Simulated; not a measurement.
# Zr2NbC3: what a guessed cell relaxes into, part 2 of 3

The task: take a trial cell of Zr2NbC3 to zero force and stress.

DFT PBE, scalar-relativistic, plane waves, PAW.

## Step 3: Coarse relaxation

The input, input.yaml:

```yaml
crystal:
  lattice:
    - [5.59979629, 0.0, 0.0]
    - [-2.79989815, 4.84956585, 0.0]
    - [0.0, 0.0, 3.83134843]
  atoms:
    - { symbol: Zr, position: [0.33333333, 0.66666667, 0.0] }
    - { symbol: Zr, position: [0.66666667, 0.33333333, 0.0] }
    - { symbol: Nb, position: [0.0, 0.0, 0.5] }
    - { symbol: C, position: [0.5, 0.0, 0.0] }
    - { symbol: C, position: [0.0, 0.5, 0.0] }
    - { symbol: C, position: [0.5, 0.5, 0.0] }
basis:
  ecutwfc: 420
kpoints:
  mp_grid: { grid: [6, 6, 4] }
hamiltonian:
  xc: pbe
scf:
  occupations: { method: gaussian, width: 0.1 }
  lower_state_search: "off"
output:
  forces: true
  stress: true
  eigenvalues: true
relax:
  adjacent_minimum: "off"
  f_tol: 0.04
  max_steps: 70
  cell: { stress_tol: 0.4 }
```

Started as:

```console
$ dft run input.yaml --threads 1 --pin off --max-ram 2560MiB --backend cpu --events-out ev --progress --plain --runs-dir out
```

Log:

```text
Warning: RAYON_NUM_THREADS=1 ignored (pool sized by the plan → 1); use --threads N
Engine: dft, aarch64-unknown-linux-gnu
Pseudopotentials: kind: paw
Pseudopotential: Zr, paw, valence charge 12, recommended cutoff 420 eV (normal), Zr.paw
Pseudopotential: Nb, paw, valence charge 13, recommended cutoff 420 eV (normal), Nb.paw
Pseudopotential: C, paw, valence charge 4, recommended cutoff 420 eV (normal), C.paw
Functional definition: PBE
  parameter kappa = 0.804
  parameter beta = 0.06672455060314922
  exchange = pbe_x(kappa = kappa, mu = beta*pi^2/3)
  correlation = pbe_c(beta = beta)
Crystal: 6 atoms, lattice volume = 104.046 Å³
Basis set: ecut = 420 eV, 2065 PW (Γ), exchange–correlation on 80×80×54 points (8 copies of the dense FFT grid, shifted against one another)
Bands: 31, of which v1, the nominal top of the filled ones, is band 25 counted from 1 (24 counted from 0)
Symmetry: 24 space group operations
Space group: P6/mmm (ITA 191), of the structure as read, at distance tolerance 4.7e-5 Å
k-points: 21 of 144
Non-local potential: Zr, projectors of the file, l = 0: 3, l = 1: 2, l = 2: 2, l = 3: 2
Non-local potential: Nb, projectors of the file, l = 0: 3, l = 1: 2, l = 2: 2, l = 3: 1
Non-local potential: C, projectors of the file, l = 0: 2, l = 1: 2, l = 2: 1
PAW form: soft (Blöchl's): semilocal exchange-correlation on the pseudo side does not see the compensation charge
PAW one-centre angular grid: Zr, 590 points (default); XC on 64 Gauss nodes
PAW one-centre angular grid: Nb, 590 points (default); XC on 64 Gauss nodes
PAW one-centre angular grid: C, 110 points (default); XC on 64 Gauss nodes
Initial density: superposition of atomic densities (neutral atoms: chi_scale 0, normalization atom), corrected by the library's trained network
Initial wavefunctions: pseudopotential atomic-orbital guess
Functional: x = pbe(κ = 0.804, μ = 0.2195149727645171), c = pbe(β = 0.06672455060314922)
SCF iter   1: F=—  HF=-13643.398549 eV  |F-HF|=—  |Δ(HF+E_count)|=         —  Δρ=5.14e-2  dr2=8.69e0  ethr=1.77e-3  ⟨swp⟩=6.0  Hψ=2900  notcnv=0
preconditioner: auto → Kerker (q_TF=auto, 2.407 Å⁻¹)  [metal: Δε(μ)=0.028 eV  Ē_g=4.914 eV  σ=0.100 eV  W_gap=0.16  n_scr=26 (ndim 8)  ℏωp=18.2 eV  f_vac=0.000  D(μ)=8.23/eV (n_scr^D=82)]
SCF iter   2: F=—  HF=-13642.867025 eV  |F-HF|=—  |Δ(HF+E_count)|=   5.32e-1  Δρ=2.61e-2  dr2=2.51e0  ethr=1.77e-3  ⟨swp⟩=2.0  Hψ=934  notcnv=0  defer=11
SCF iter   3: F=—  HF=-13642.675840 eV  |F-HF|=—  |Δ(HF+E_count)|=   1.91e-1  Δρ=1.22e-2  dr2=1.11e-1  ethr=1.77e-3  ⟨swp⟩=2.0  Hψ=820  notcnv=0  defer=10
SCF iter   4: F=—  HF=-13642.661387 eV  |F-HF|=—  |Δ(HF+E_count)|=   1.45e-2  Δρ=3.94e-3  dr2=1.70e-2  ethr=2.26e-4  ⟨swp⟩=1.6  Hψ=831  notcnv=0  defer=7
SCF iter   5: F=—  HF=-13642.661458 eV  |F-HF|=—  |Δ(HF+E_count)|=   7.11e-5  Δρ=1.06e-3  dr2=1.19e-3  ethr=3.46e-5  ⟨swp⟩=1.8  Hψ=698  notcnv=0  defer=7
SCF iter   6: F=—  HF=-13642.661776 eV  |F-HF|=—  |Δ(HF+E_count)|=   3.18e-4  Δρ=3.01e-4  dr2=1.67e-4  ethr=2.43e-6  ⟨swp⟩=2.3  Hψ=952  notcnv=0  defer=7
SCF iter   7: F=—  HF=-13642.661803 eV  |F-HF|=—  |Δ(HF+E_count)|=   2.70e-5  Δρ=6.90e-5  dr2=7.95e-6  ethr=3.41e-7  ⟨swp⟩=2.0  Hψ=859  notcnv=0  defer=7
SCF iter   8: F=—  HF=-13642.661820 eV  |F-HF|=—  |Δ(HF+E_count)|=   1.64e-5  Δρ=2.11e-5  dr2=4.61e-7  ethr=1.62e-8  ⟨swp⟩=2.1  Hψ=920  notcnv=0  defer=7
SCF iter   9: F=-13642.661820 eV  HF=-13642.661820 eV  |F-HF|=1.66e-9  |Δ(HF+E_count)|=   1.12e-7  Δρ=5.90e-6  dr2=4.37e-8  ethr=2.04e-10  ⟨swp⟩=7.1  Hψ=2803  notcnv=0
SCF 1 converged in 9 iterations: F = -13642.661820 eV  dr2 = 4.37e-8
relax step   1: F+E_penalty+E_count = -13642.66181976 eV  Δ(F+E_penalty+E_count) = +0.000e0 eV  max|allowed force component| = 1.419e-16 eV/Å  Δτ_max = 0.0000 Å  P = +69.196 GPa  Ω = 104.046 Å³  (9 SCF iters, dr2 threshold 1.00e-7 eV, accepted)
Crystal: 6 atoms, lattice volume = 113.450 Å³
Basis set: ecut = 420 eV, 2221 PW (Γ), exchange–correlation on 80×80×54 points (8 copies of the dense FFT grid, shifted against one another)
Initial density: handed on by an earlier stage of this run
Initial wavefunctions: those handed on with the density
SCF iter   1: F=—  HF=-13649.306886 eV  |F-HF|=—  |Δ(HF+E_count)|=         —  Δρ=5.19e-2  dr2=9.27e0  ethr=3.10e-3  ⟨swp⟩=7.3  Hψ=2892  notcnv=0
preconditioner: auto → Kerker (q_TF=auto, 2.372 Å⁻¹)  [metal: Δε(μ)=0.011 eV  Ē_g=4.574 eV  σ=0.100 eV  W_gap=0.06  n_scr=26 (ndim 8)  ℏωp=17.4 eV  f_vac=0.000  D(μ)=9.44/eV (n_scr^D=112)]
SCF iter   2: F=—  HF=-13648.732308 eV  |F-HF|=—  |Δ(HF+E_count)|=   5.75e-1  Δρ=2.40e-2  dr2=2.37e0  ethr=3.10e-3  ⟨swp⟩=2.0  Hψ=910  notcnv=0  defer=5
SCF iter   3: F=—  HF=-13648.546213 eV  |F-HF|=—  |Δ(HF+E_count)|=   1.86e-1  Δρ=5.78e-3  dr2=2.97e-2  ethr=3.10e-3  ⟨swp⟩=1.9  Hψ=700  notcnv=1  defer=5
SCF iter   4: F=—  HF=-13648.544015 eV  |F-HF|=—  |Δ(HF+E_count)|=   2.20e-3  Δρ=2.63e-3  dr2=7.16e-3  ethr=6.07e-5  ⟨swp⟩=2.3  Hψ=1094  notcnv=0  defer=7
SCF iter   5: F=—  HF=-13648.543624 eV  |F-HF|=—  |Δ(HF+E_count)|=   3.92e-4  Δρ=9.07e-4  dr2=1.12e-3  ethr=1.46e-5  ⟨swp⟩=1.9  Hψ=696  notcnv=0  defer=7
SCF iter   6: F=—  HF=-13648.543545 eV  |F-HF|=—  |Δ(HF+E_count)|=   7.92e-5  Δρ=2.58e-4  dr2=8.57e-5  ethr=2.29e-6  ⟨swp⟩=2.0  Hψ=701  notcnv=0  defer=7
SCF iter   7: F=—  HF=-13648.543572 eV  |F-HF|=—  |Δ(HF+E_count)|=   2.72e-5  Δρ=7.68e-5  dr2=1.16e-5  ethr=1.75e-7  ⟨swp⟩=2.5  Hψ=935  notcnv=0  defer=7
SCF iter   8: F=-13648.543574 eV  HF=-13648.543574 eV  |F-HF|=1.28e-7  |Δ(HF+E_count)|=   2.12e-6  Δρ=1.83e-5  dr2=4.77e-7  ethr=1.22e-9  ⟨swp⟩=6.2  Hψ=3014  notcnv=0
the search or the solves at the SCF's close seem to have found levels that the self-consistency loop had missed (the run counts 1). By its estimate they hold under 1e-12 electrons; where the run keeps them, the occupations were computed again with them
SCF 2 converged in 8 iterations: F = -13648.543574 eV  dr2 = 4.77e-7
relax step   2: F+E_penalty+E_count = -13648.54357376 eV  Δ(F+E_penalty+E_count) = -5.882e0 eV  max|allowed force component| = 4.626e-17 eV/Å  Δτ_max = 0.0000 Å  P = +45.599 GPa  Ω = 113.450 Å³  energy of the carried Pulay correction = -1.150e-2 eV  (8 SCF iters, dr2 threshold 6.00e-7 eV, accepted)
Crystal: 6 atoms, lattice volume = 122.705 Å³
Basis set: ecut = 420 eV, 2395 PW (Γ), exchange–correlation on 80×80×54 points (8 copies of the dense FFT grid, shifted against one another)
SCF iter   1: F=—  HF=-13653.218570 eV  |F-HF|=—  |Δ(HF+E_count)|=         —  Δρ=4.59e-2  dr2=8.47e0  ethr=3.10e-3  ⟨swp⟩=7.0  Hψ=2664  notcnv=0
preconditioner: auto → Kerker (q_TF=auto, 2.341 Å⁻¹)  [metal: Δε(μ)=0.040 eV  Ē_g=4.271 eV  σ=0.100 eV  W_gap=0.22  n_scr=26 (ndim 8)  ℏωp=16.8 eV  f_vac=0.000  D(μ)=13.03/eV (n_scr^D=166)]
SCF iter   2: F=—  HF=-13652.778789 eV  |F-HF|=—  |Δ(HF+E_count)|=   4.40e-1  Δρ=2.38e-2  dr2=2.59e0  ethr=3.10e-3  ⟨swp⟩=2.0  Hψ=876  notcnv=0  defer=4
SCF iter   3: F=—  HF=-13652.620240 eV  |F-HF|=—  |Δ(HF+E_count)|=   1.59e-1  Δρ=4.65e-3  dr2=2.82e-2  ethr=3.10e-3  ⟨swp⟩=1.7  Hψ=667  notcnv=0  defer=5
SCF iter   4: F=—  HF=-13652.621662 eV  |F-HF|=—  |Δ(HF+E_count)|=   1.42e-3  Δρ=2.35e-3  dr2=6.03e-3  ethr=5.76e-5  ⟨swp⟩=1.2  Hψ=824  notcnv=0  defer=10
SCF iter   5: F=—  HF=-13652.621398 eV  |F-HF|=—  |Δ(HF+E_count)|=   2.65e-4  Δρ=9.25e-4  dr2=1.21e-3  ethr=1.23e-5  ⟨swp⟩=1.6  Hψ=666  notcnv=0  defer=10
SCF iter   6: F=—  HF=-13652.621380 eV  |F-HF|=—  |Δ(HF+E_count)|=   1.71e-5  Δρ=2.19e-4  dr2=1.02e-4  ethr=2.46e-6  ⟨swp⟩=1.3  Hψ=648  notcnv=0  defer=10
SCF iter   7: F=—  HF=-13652.621394 eV  |F-HF|=—  |Δ(HF+E_count)|=   1.32e-5  Δρ=6.48e-5  dr2=1.36e-5  ethr=2.08e-7  ⟨swp⟩=2.5  Hψ=882  notcnv=0  defer=10
SCF iter   8: F=—  HF=-13652.621394 eV  |F-HF|=—  |Δ(HF+E_count)|=   7.46e-7  Δρ=1.95e-5  dr2=1.39e-6  ethr=2.77e-8  ⟨swp⟩=1.0  Hψ=639  notcnv=0  defer=10
SCF iter   9: F=-13652.621394 eV  HF=-13652.621394 eV  |F-HF|=6.42e-9  |Δ(HF+E_count)|=   1.61e-9  Δρ=3.13e-6  dr2=2.15e-8  ethr=1.22e-9  ⟨swp⟩=6.8  Hψ=2274  notcnv=0
SCF 3 converged in 9 iterations: F = -13652.621394 eV  dr2 = 2.15e-8
relax step   3: F+E_penalty+E_count = -13652.62139439 eV  Δ(F+E_penalty+E_count) = -4.078e0 eV  max|allowed force component| = 1.388e-17 eV/Å  Δτ_max = 0.0000 Å  P = +28.459 GPa  Ω = 122.705 Å³  energy of the carried Pulay correction = -2.185e-2 eV  (9 SCF iters, dr2 threshold 6.00e-7 eV, accepted)
[... from here on, the SCF cycles and remarks between the steps are left out ...]
relax step   4: F+E_penalty+E_count = -13655.26360801 eV  Δ(F+E_penalty+E_count) = -2.642e0 eV  max|allowed force component| = 2.544e-17 eV/Å  Δτ_max = 0.0000 Å  P = +15.495 GPa  Ω = 131.250 Å³  energy of the carried Pulay correction = -3.060e-2 eV  (8 SCF iters, dr2 threshold 6.00e-7 eV, accepted)
relax step   5: F+E_penalty+E_count = -13656.88368458 eV  Δ(F+E_penalty+E_count) = -1.620e0 eV  max|allowed force component| = 5.089e-17 eV/Å  Δτ_max = 0.0000 Å  P = +6.313 GPa  Ω = 136.100 Å³  energy of the carried Pulay correction = -3.504e-2 eV  (8 SCF iters, dr2 threshold 6.00e-7 eV, accepted)
relax step   6: F+E_penalty+E_count = -13657.60435798 eV  Δ(F+E_penalty+E_count) = -7.207e-1 eV  max|allowed force component| = 4.163e-17 eV/Å  Δτ_max = 0.0000 Å  P = +2.679 GPa  Ω = 135.124 Å³  energy of the carried Pulay correction = -3.372e-2 eV  (8 SCF iters, dr2 threshold 6.00e-7 eV, accepted)
relax step   7: F+E_penalty+E_count = -13658.18936563 eV  Δ(F+E_penalty+E_count) = -5.850e-1 eV  max|allowed force component| = 3.547e-17 eV/Å  Δτ_max = 0.0000 Å  P = +1.360 GPa  Ω = 131.815 Å³  energy of the carried Pulay correction = -3.010e-2 eV  (8 SCF iters, dr2 threshold 6.00e-7 eV, accepted)
relax step   8: F+E_penalty+E_count = -13658.55351093 eV  Δ(F+E_penalty+E_count) = -3.641e-1 eV  max|allowed force component| = 2.776e-17 eV/Å  Δτ_max = 0.0000 Å  P = +0.575 GPa  Ω = 127.041 Å³  energy of the carried Pulay correction = -2.486e-2 eV  (7 SCF iters, dr2 threshold 6.00e-7 eV, accepted)
relax step   9: F+E_penalty+E_count = -13658.56860430 eV  Δ(F+E_penalty+E_count) = -1.509e-2 eV  max|allowed force component| = 9.252e-17 eV/Å  Δτ_max = 0.0000 Å  P = +0.373 GPa  Ω = 125.784 Å³  energy of the carried Pulay correction = -2.344e-2 eV  (6 SCF iters, dr2 threshold 6.00e-7 eV, accepted)
relax step  10: F+E_penalty+E_count = -13658.56809841 eV  Δ(F+E_penalty+E_count) = +5.059e-4 eV  max|allowed force component| = 1.735e-17 eV/Å  Δτ_max = 0.0000 Å  P = -0.314 GPa  Ω = 126.674 Å³  energy of the carried Pulay correction = -2.438e-2 eV  (6 SCF iters, dr2 threshold 6.00e-7 eV, accepted)
relax step  11: F+E_penalty+E_count = -13658.56966195 eV  Δ(F+E_penalty+E_count) = -1.564e-3 eV  max|allowed force component| = 1.850e-17 eV/Å  Δτ_max = 0.0000 Å  P = +0.005 GPa  Ω = 126.598 Å³  energy of the carried Pulay correction = -2.432e-2 eV  (6 SCF iters, dr2 threshold 6.00e-7 eV, accepted)
relax step  12: F+E_penalty+E_count = -13659.07683813 eV  Δ(F+E_penalty+E_count) = -5.072e-1 eV  max|allowed force component| = 2.698e-17 eV/Å  Δτ_max = 0.0000 Å  P = +3.368 GPa  Ω = 126.598 Å³  stress off target by 4.93e0 GPa  SCF on the basis re-selected at this cell (its energy is not comparable with the rows above)  (8 SCF iters)
relax step  13: F+E_penalty+E_count = -13659.13321401 eV  Δ(F+E_penalty+E_count) = -5.638e-2 eV  max|allowed force component| = 2.313e-17 eV/Å  Δτ_max = 0.0000 Å  P = +0.637 GPa  Ω = 130.226 Å³  energy of the carried Pulay correction = -3.642e-3 eV  (7 SCF iters, dr2 threshold 6.00e-7 eV, accepted)
relax step  14: F+E_penalty+E_count = -13659.13422806 eV  Δ(F+E_penalty+E_count) = -1.014e-3 eV  max|allowed force component| = 5.089e-17 eV/Å  Δτ_max = 0.0000 Å  P = -0.146 GPa  Ω = 131.391 Å³  energy of the carried Pulay correction = -4.959e-3 eV  (6 SCF iters, dr2 threshold 6.00e-7 eV, accepted)
Basis set: ecut = 420 eV, 2529 PW (Γ), exchange–correlation on 100×100×40 points (8 copies of the dense FFT grid, shifted against one another)
iter 1 solved again at ethr=3.25e-7 eV; its pass at ethr=3.10e-3 eV (dr2=1.59e-4 eV) is discarded
SCF iter   1: F=—  HF=-13659.139062 eV  |F-HF|=—  |Δ(HF+E_count)|=         —  Δρ=1.24e-4  dr2=6.25e-6  ethr=3.25e-7  ⟨swp⟩=3.0  Hψ=4137  notcnv=0
preconditioner: auto → Kerker (q_TF=auto, 2.315 Å⁻¹)  [metal: Δε(μ)=0.017 eV  Ē_g=4.091 eV  σ=0.100 eV  W_gap=0.10  n_scr=20 (ndim 8)  ℏωp=16.2 eV  f_vac=0.000  D(μ)=6.54/eV (n_scr^D=68)]
SCF iter   2: F=—  HF=-13659.139132 eV  |F-HF|=—  |Δ(HF+E_count)|=   6.99e-5  Δρ=6.37e-5  dr2=1.25e-6  ethr=1.28e-8  ⟨swp⟩=2.0  Hψ=851  notcnv=0
SCF iter   3: F=—  HF=-13659.139137 eV  |F-HF|=—  |Δ(HF+E_count)|=   4.43e-6  Δρ=1.14e-5  dr2=4.99e-8  ethr=2.55e-9  ⟨swp⟩=2.0  Hψ=891  notcnv=0
SCF iter   4: F=—  HF=-13659.139137 eV  |F-HF|=—  |Δ(HF+E_count)|=   1.08e-7  Δρ=2.09e-6  dr2=8.76e-9  ethr=1.02e-10  ⟨swp⟩=2.0  Hψ=954  notcnv=0
iter 5 did not close the SCF: its close was put off for the readings that it lacked (scf_convergence_deferred on its scf_iter line)
SCF iter   5: F=-13659.139137 eV  HF=-13659.139137 eV  |F-HF|=1.78e-10  |Δ(HF+E_count)|=   2.68e-9  Δρ=1.28e-6  dr2=2.18e-9  ethr=1.79e-11  ⟨swp⟩=1.7  Hψ=808  notcnv=0
SCF iter   6: F=-13659.139137 eV  HF=-13659.139137 eV  |F-HF|=9.64e-11  |Δ(HF+E_count)|=  6.09e-10  Δρ=3.77e-7  dr2=2.26e-10  ethr=4.44e-12  ⟨swp⟩=2.1  Hψ=2169  notcnv=0
SCF 15 converged in 6 iterations: F = -13659.139137 eV  dr2 = 2.26e-10
relax step  15: F+E_penalty+E_count = -13659.13913687 eV  Δ(F+E_penalty+E_count) = -4.909e-3 eV  max|allowed force component| = 4.626e-17 eV/Å  Δτ_max = 0.0000 Å  P = -0.150 GPa  Ω = 131.391 Å³  stress off target by 1.92e-1 GPa  SCF on the basis re-selected at this cell (its energy is not comparable with the rows above)  (6 SCF iters)
basis re-selected at this cell: Δ(F+E_penalty+E_count) = -4.909e-3 eV, ΔP = -0.004 GPa vs the last step (what re-selecting the basis moved, of the pressure what is left beyond the Pulay correction that the steps carried, after the strain that the cell walked since its last selection, with what the two solves' SCF thresholds leave and, on support functions, any second-order correction that the steps lacked; it is no measure of the basis error at this ecutwfc). The dense FFT grid was sized anew with the basis: this SCF ran on 50×50×20 points, the steps before it on 48×48×20, so part of this shift can come from that change (see relax.cell in the input reference). This SCF's stress stands 1.92e-1 GPa from its target on what of the cell is left free (relax.cell.stress_tol is 4.00e-1 GPa) and its largest allowed force component is 4.63e-17 eV/Å (relax.f_tol is 4.00e-2 eV/Å): within both
SCF converged after 6 iterations
Free energy (F): -13659.139137 eV
Harris-Foulkes:  -13659.139137 eV  (|F-HF|=9.64e-11)
Internal energy: -13659.106433 eV  (E = F + TS)
E sigma→0 (E₀):  -13659.122785 eV
Entropy (-TS):   -0.032704 eV (-5.451 meV/atom)
Fermi energy:    7.241436 eV
--- Per-component energies (eV) ---
  E_band       = -527.484070
  E_kinetic    = 1301.918568
  E_local      = -3342.173741  (includes V_loc(G=0)·N_el)
  E_nonlocal   = 368.420022
  E_hartree    = 1093.120729
  E_xc         = -631.193538
  E_vxc        = -757.213293  (∫ρ·V_xc dr)
  E_paw        = -9276.743638  (= ΣΔE_a)
  E_vpaw       = -284.677445  (= ΣTr[D̂ρ^β])
  E_aug_tail   = 0.000070  (compensation charges beyond the density's cutoff)
  E_ewald      = -3172.454906
  E_smearing   = -0.032704  (= −TS)
  E_closure    = -0.000000  (closes the sum)
  Σ components = -13659.139137   (vs F -13659.139137, Δ=0.00e0)
--- Forces (eV/Å), atoms counted from 1 ---
  atom   1  Zr    -0.00000000    -0.00000000     0.00000000
  atom   2  Zr    -0.00000000     0.00000000    -0.00000000
  atom   3  Nb     0.00000000     0.00000000     0.00000000
  atom   4  C     -0.00000000     0.00000000     0.00000000
  atom   5  C     -0.00000000     0.00000000     0.00000000
  atom   6  C      0.00000000     0.00000000    -0.00000000
  max |Σ_I F_I| component: 1.85e-17 eV/Å
--- Stress (GPa, compression-positive) ---
       -0.192192      -0.000000       0.000000
       -0.000000      -0.192192       0.000000
        0.000000       0.000000      -0.065925
  P = ⅓ Tr σ = -0.1501 GPa (-1.501 kbar)
--- Band table (eV; the first three rows and the last of 21) ---
  k-point 0: bands = ["-48.6319", "-40.4443", "-40.4426", "-24.7637", "-24.7637", "-23.9832", "-18.6609", "-18.6609", "-18.6038", "-18.6038", "-18.2185", "-18.2109", "-2.4468", "-1.2830", "-1.2830", "4.3708", "4.3708", "4.6527", "4.7520", "5.9454", "6.1791", "6.7251", "6.7251", "6.8979", "6.8979", "7.1586", "7.4268", "8.4934", "8.4934", "9.2920", "9.2920"]
  k-point 1: bands = ["-48.5961", "-40.3770", "-40.3756", "-24.7279", "-24.7279", "-24.3276", "-18.7971", "-18.7860", "-18.5880", "-18.5880", "-18.5367", "-18.5367", "-1.8688", "-0.8076", "-0.8076", "4.7655", "4.7655", "5.0443", "5.9093", "5.9093", "6.2116", "6.7151", "6.7151", "6.9930", "7.4638", "7.4638", "7.8361", "7.9216", "7.9216", "8.0541", "8.7069"]
  k-point 2: bands = ["-48.5600", "-40.3086", "-40.3074", "-24.6917", "-24.6917", "-24.6571", "-19.3339", "-19.3200", "-18.5137", "-18.5137", "-18.4685", "-18.4685", "-1.1186", "-0.1218", "-0.1218", "4.0819", "4.0819", "4.9638", "5.1228", "5.1228", "5.4407", "6.3204", "6.3204", "7.6356", "7.6356", "7.8547", "7.8547", "8.3140", "8.4034", "8.4034", "8.8724"]
  k-point 20: bands = ["-48.5600", "-40.3080", "-40.3080", "-24.6917", "-24.6917", "-24.6571", "-19.3270", "-19.3270", "-18.5186", "-18.4912", "-18.4912", "-18.4635", "-0.6690", "-0.6690", "-0.1394", "4.0332", "4.4913", "4.4913", "5.5412", "5.5412", "6.2219", "6.2427", "6.2427", "6.4123", "7.6157", "7.6157", "7.7878", "7.7878", "7.8968", "8.3919", "9.4208"]
--- Relaxed structure (13 steps of the walk, 13 accepted, 2 SCFs on fresh bases) ---
  F+E_penalty+E_count = -13659.13913687 eV   max|allowed force component| = 4.626e-17 eV/Å   (the final SCF, on the basis selected at the relaxed cell)
  cell:  # Å, volume = 131.3909 Å³
    - [7.194195684248521, 3.708680361841084e-9, 1.0843972838274354e-33]
    - [-3.5970978453360725, 6.230356220501251, -1.6840308210107758e-33]
    - [5.327575206461621e-34, -9.020924889468757e-34, 2.9313666785926804]
  atoms:
    - { symbol: Zr, position: [0.33333333333333326, 0.6666666666666667, 0.0] }
    - { symbol: Zr, position: [0.6666666666666666, 0.3333333333333334, -1.0691058840368783e-50] }
    - { symbol: Nb, position: [-2.6439105203532936e-34, -4.495341980958473e-35, 0.5000000000000001] }
    - { symbol: C, position: [0.5, 2.6780980128310184e-68, 0.0] }
    - { symbol: C, position: [-5.551115123125783e-17, 0.5, 0.0] }
    - { symbol: C, position: [0.5, 0.5, 0.0] }
```

It took 88 s on 1 thread of Arm Neoverse V1, shared host; peak memory 0.42 GiB.

Step by step:

```csv
step,E - E(step 1) (eV/cell),largest force component (eV/Å),pressure (GPa),volume (Å³)
1,0.0000,0.0000,69.20,104.05
2,-5.8818,0.0000,45.60,113.45
3,-9.9596,0.0000,28.46,122.71
4,-12.6018,0.0000,15.49,131.25
5,-14.2219,0.0000,6.31,136.10
6,-14.9425,0.0000,2.68,135.12
7,-15.5275,0.0000,1.36,131.82
8,-15.8917,0.0000,0.58,127.04
9,-15.9068,0.0000,0.37,125.78
10,-15.9063,0.0000,-0.31,126.67
11,-15.9078,0.0000,0.01,126.60
12,-16.4150,0.0000,3.37,126.60
13,-16.4714,0.0000,0.64,130.23
14,-16.4724,0.0000,-0.15,131.39
15,-16.4773,0.0000,-0.15,131.39
```

Step 1 is the start. Steps 12, 15 each repeat the geometry before them on a plane-wave basis chosen anew, so the energy can jump there without any move.

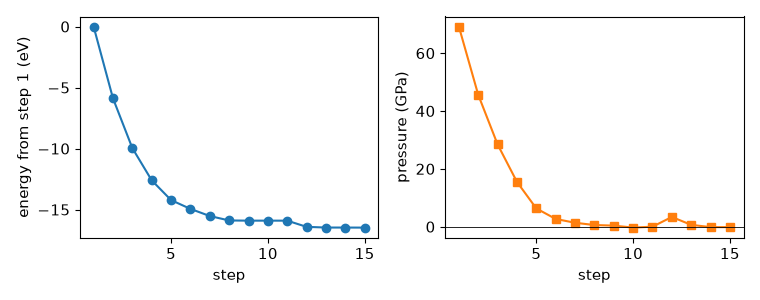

Energy and pressure along the relaxation.

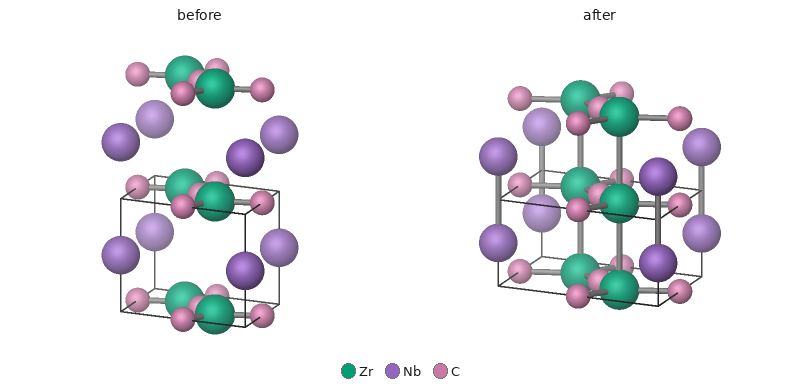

The structure before (left) and after (right) the relaxation, drawn at the same scale.

|  | before | after | change |
| --- | --- | --- | --- |
| a (Å) | 5.600 | 7.194 | +28.5 % |
| b (Å) | 5.600 | 7.194 | +28.5 % |
| c (Å) | 3.831 | 2.931 | -23.5 % |
| volume (Å³/atom) | 17.34 | 21.90 | +26.3 % |
| shortest distance (Å) | 1.617 | 2.077 | +28.5 % |
| space group (0.01 Å) | P6/mmm | P6/mmm | same |

Forces and stress were held to the start's 24 operations: a distortion of lower symmetry was not tested.

(Part 2 of 3 ends here.)
